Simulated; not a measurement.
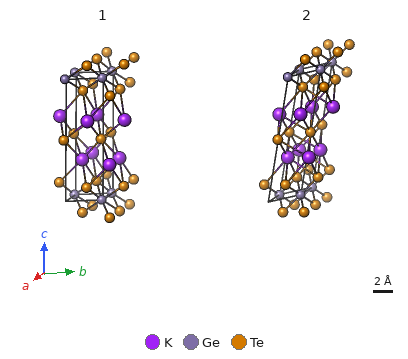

Two geometries of solid K$_{2}$GeTe$_{3}$ (built on the K2NaCl3-164 type type), drawn at one scale. One is the start of a relaxation, the other its converged end. The picture is a ball-and-stick view of the cell of the calculation, seen slightly off an axis.

The calculation used DFT, PBEsol, plane waves, PAW. (plane-wave cutoff 420 eV; k-point mesh 6 × 6 × 2; occupations fermi dirac; smearing width 0.05 eV; no spin polarisation; cell and atoms relaxed; force threshold 0.01 eV/Å; at most 120 steps)

Question: Which one is relaxed?

Answer: Structure 2 is the relaxed one. Case: shaken. After 19 accepted moves (21 points after the start) the energy has fallen by 62.6 meV per atom. Largest force component: 0.81 eV/Å at the start, 0.0033 eV/Å at the end. Pressure: 0.88 GPa at the start and −0.01 GPa at the end. The SCF was repeated twice at an unchanged geometry on a basis and grid sized afresh for the cell, which shifted the energy by 1.3 meV per atom at most. The largest move relative to the cell is that of a Te atom, 0.29 Å along [−1 −2 0]. By element the largest moves are Te 0.29 Å, K 0.24 Å, Ge 0.08 Å. The volume changes by −4.2 %, with a 4.128 → 4.717 Å (+14.3 %), b 4.131 → 3.846 Å (−6.9 %), c 13.284 → 13.932 Å (+4.9 %), α 90.1° → 74.6°, β 90.7° → 90.0°, γ 119.9° → 127.8°. Among the contacts that change: K–Te 5.608 → 3.885 Å, K–Te 5.539 → 3.915 Å, K–Te 5.355 → 3.911 Å, K–Te 5.070 → 3.886 Å. New bonds form, among them: K–Te (5.07 → 3.89 Å), K–Te (5.35 → 3.91 Å), K–Te (5.54 → 3.91 Å), K–Te (5.61 → 3.88 Å). Among the angles between lasting bonds that change: K–Te–Ge 103.1° → 81.8°, K–Te–K 96.7° → 115.5°, Te–K–Te 67.0° → 84.9°. The space group (tolerance 0.01 Å) goes from P1 (No. 1) to C2/m (No. 12).

Time and hardware: the PBEsol relaxation behind this (6 atoms in its input) took 2.4 min of wall time on 2 threads of Intel Xeon 6975P-C (Granite Rapids), with a peak memory of 0.65 GiB. Launch command: `dft run input.yaml --threads 2 --pin off --max-ram 2211MiB --backend cpu --events-out ev --progress --plain --runs-dir out`. The host was shared, and the program was a development build.
